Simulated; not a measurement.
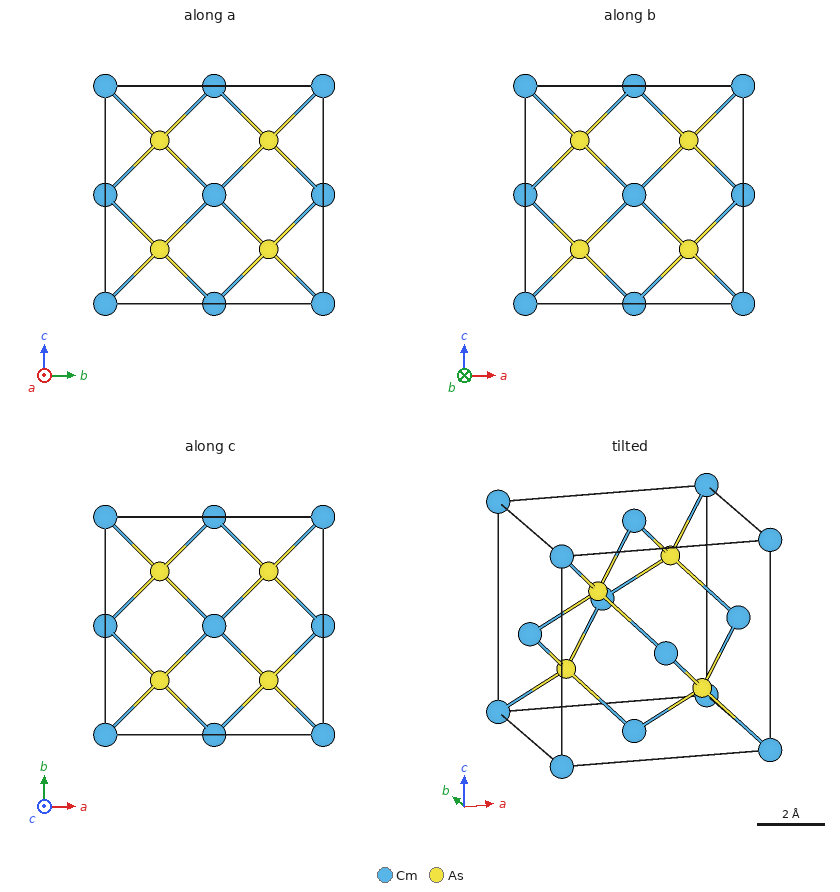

View along the a axis, along the b axis, along the c axis and slightly off an axis, drawn as a ball-and-stick model. The conventional unit cell is drawn as a box.

Lattice parameters: a = 6.594 Å, b = 6.594 Å, c = 6.594 Å, α = 90.00°, β = 90.00°, γ = 90.00°.

**Give the atomic positions as a table of Wyckoff sites.**

Space group F-43m (No. 216).
| atom | site | x | y | z |
| --- | --- | --- | --- | --- |
| Cm | 4a | 0.0000 | 0.0000 | 0.0000 |
| As | 4d | 0.2500 | 0.2500 | 0.7500 |

Provenance: a structure type filled with these elements by a generator (whether the compound takes this form wasn't checked). The cell was then strained or its atoms displaced on purpose. A calculation with the program used it as input.

Time and hardware: the PBE+U single point behind this (2 atoms in its input) took 2.9 s on 4 threads (processor not recorded). The program was a development build.
